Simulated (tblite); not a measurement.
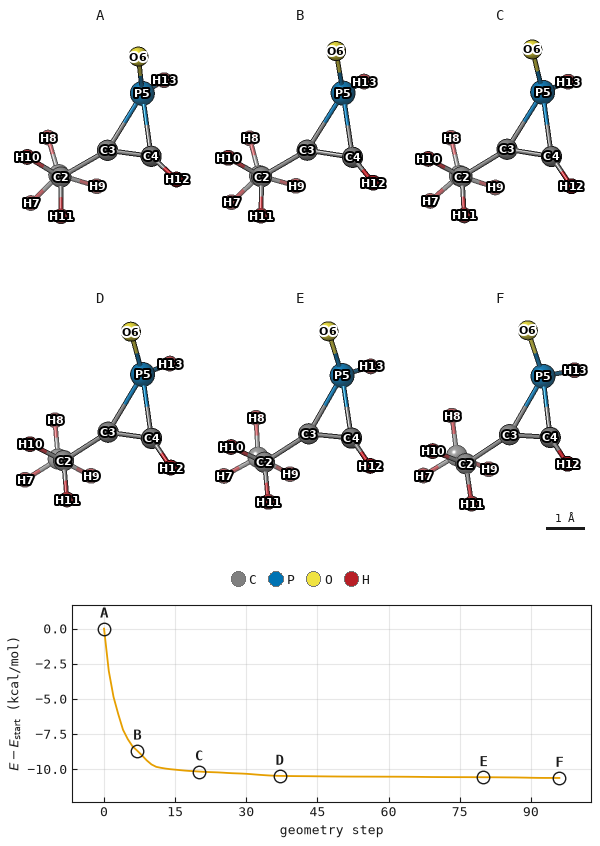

Frames of a relaxation of C4H7OP, marked on the history of the run. Style: ball-and-stick. Shown from a free direction.

All numbers below come from GFN2-xTB geometry optimisation, gas phase (tblite 0.8.0). 

**Describe the path.**

The largest move after the best rigid fit is that of the O atom, 0.56 Å. Largest moves by element: O 0.56 Å, H 0.37 Å, C 0.17 Å, P 0.02 Å. Near-neighbour distances that change, for instance: C–H 1.127 → 1.087 Å, C–C 1.504 → 1.471 Å, O–P 1.490 → 1.463 Å, C–P 1.810 → 1.791 Å. Bond angles that change, for instance: C–P–O 110.1° → 126.5°, C–C–H 150.5° → 138.5°, P–C–H 143.1° → 153.2°. Over 96 geometry steps the energy falls by 10.6 kcal/mol. The run took 0.45 s on 1 thread of Arm Neoverse V1, with other jobs on the host. From step 0 to 7: the O atom moves most (0.19 Å), energy −8.69 kcal/mol. From step 7 to 20: an H atom moves most (0.15 Å), energy −1.48 kcal/mol. From step 20 to 37: an H atom moves most (0.19 Å), energy −0.31 kcal/mol. From step 37 to 80: the O atom moves most (0.14 Å), energy −0.10 kcal/mol. From step 80 to 96: an H atom moves most (0.18 Å), energy −0.05 kcal/mol.

```json
{"step": "0", "E − E(0), kcal/mol": "0.00"}
{"step": "1", "E − E(0), kcal/mol": "-3.01"}
{"step": "2", "E − E(0), kcal/mol": "-4.86"}
{"step": "3", "E − E(0), kcal/mol": "-6.09"}
{"step": "4", "E − E(0), kcal/mol": "-7.20"}
{"step": "5", "E − E(0), kcal/mol": "-7.86"}
{"step": "6", "E − E(0), kcal/mol": "-8.37"}
{"step": "7", "E − E(0), kcal/mol": "-8.69"}
{"step": "8", "E − E(0), kcal/mol": "-9.02"}
{"step": "9", "E − E(0), kcal/mol": "-9.37"}
{"step": "10", "E − E(0), kcal/mol": "-9.66"}
{"step": "15", "E − E(0), kcal/mol": "-10.03"}
{"step": "19", "E − E(0), kcal/mol": "-10.15"}
{"step": "24", "E − E(0), kcal/mol": "-10.23"}
{"step": "28", "E − E(0), kcal/mol": "-10.30"}
{"step": "33", "E − E(0), kcal/mol": "-10.41"}
{"step": "37", "E − E(0), kcal/mol": "-10.48"}
{"step": "42", "E − E(0), kcal/mol": "-10.50"}
{"step": "46", "E − E(0), kcal/mol": "-10.51"}
{"step": "51", "E − E(0), kcal/mol": "-10.53"}
{"step": "55", "E − E(0), kcal/mol": "-10.53"}
{"step": "60", "E − E(0), kcal/mol": "-10.53"}
{"step": "64", "E − E(0), kcal/mol": "-10.54"}
{"step": "69", "E − E(0), kcal/mol": "-10.56"}
{"step": "73", "E − E(0), kcal/mol": "-10.57"}
{"step": "78", "E − E(0), kcal/mol": "-10.57"}
{"step": "82", "E − E(0), kcal/mol": "-10.58"}
{"step": "87", "E − E(0), kcal/mol": "-10.59"}
{"step": "91", "E − E(0), kcal/mol": "-10.62"}
{"step": "96", "E − E(0), kcal/mol": "-10.62"}
```
